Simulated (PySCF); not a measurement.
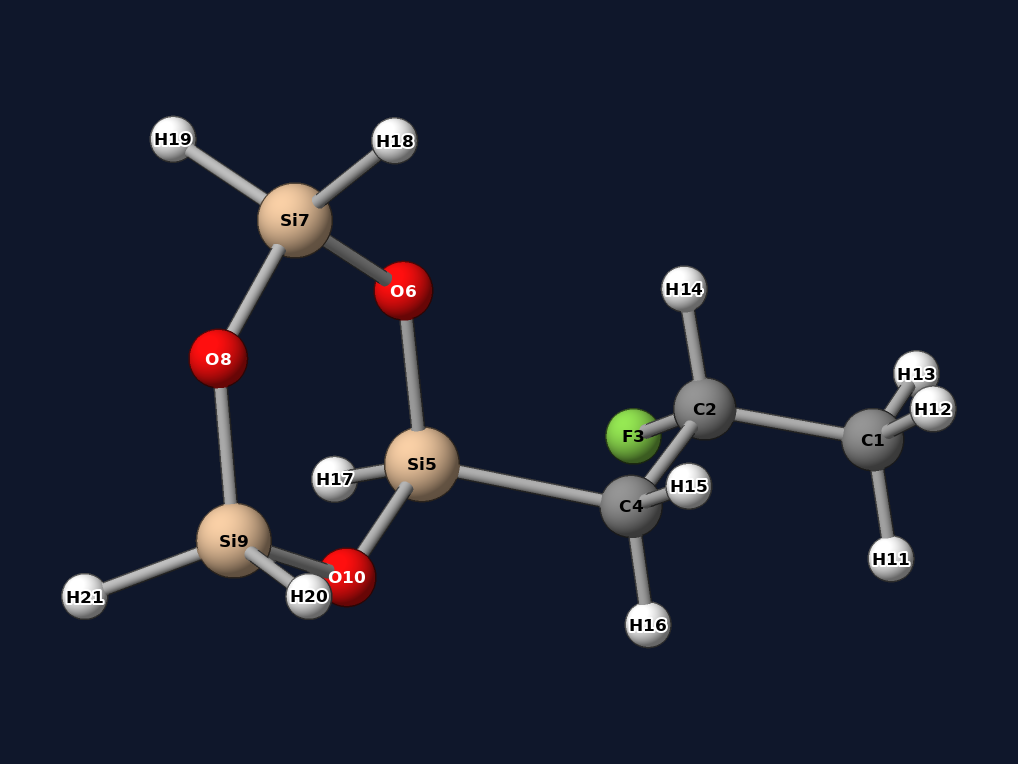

The questions are on Mulliken charges. The geometry was computed by an optimisation with GFN2-xTB. No frequency run is at hand to confirm it as a minimum. Method: PBE0/pcSseg-1, gas phase (PySCF 2.14.0).

Give the Mulliken charges atom by atom.

```tsv
atom	value (e)
C1	−0.23
C2	0.07
F3	−0.34
C4	−0.54
Si5	1.17
O6	−0.75
Si7	1.03
O8	−0.74
Si9	1.03
O10	−0.74
H11	0.12
H12	0.11
H13	0.13
H14	0.11
H15	0.14
H16	0.14
H17	−0.11
H18	−0.14
H19	−0.14
H20	−0.14
H21	−0.14
```

Mulliken values depend strongly on the basis set and can even reverse the polarity of a bond. The geometry is semi-empirical. Around Si such bond lengths and angles can be off by a tenth of an ångström or more and by several degrees, and values that hang on the shape move with them.

The PBE0/pcSseg-1 NMR shielding run behind this (21 atoms in its input) needed 64 s of wall time on one thread (processor not recorded).
